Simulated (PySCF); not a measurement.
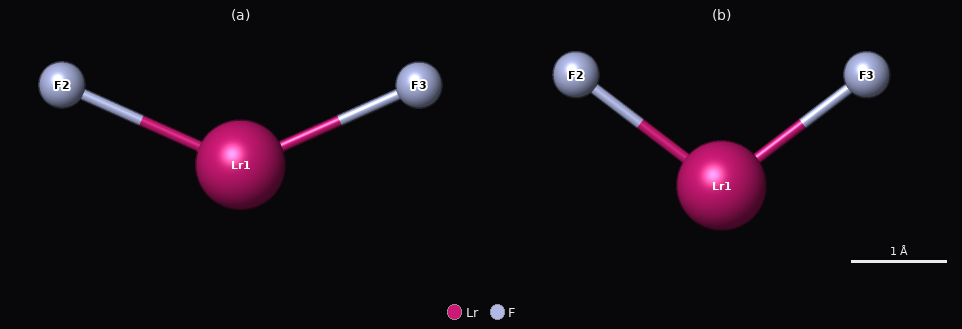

The structure of LrF2 (charge +1) before (left) and after (right) a relaxation, at one scale.

Style: ball-and-stick. Shown face on.

These are results of RKS PBE0, Lr Stuttgart RSC 1997 with ECP60, F def2-SVP; non-relativistic Hamiltonian with scalar-relativistic core potentials; density fitting in PySCF 2.14.0, not measurements. Settings: symmetry kept (C2v).

What changed between the two?

After 5 geometry steps the energy has fallen by 12.8 kcal/mol. Largest force component: 2.4 eV/Å at the start, 0.0022 eV/Å at the end. The largest moves after the best rigid fit, 0.37 Å, are those of F2 and F3. Largest moves by element: F 0.37 Å, Lr 0.22 Å. Some distances before and after: Lr1–F2 2.059 → 1.925 Å. Bond angles that change, for instance: F2–Lr1–F3 131.8° → 105.3°. Cost: 29 s on 2 threads of Arm Neoverse V1 (shared host), peak memory 0.64 GiB.
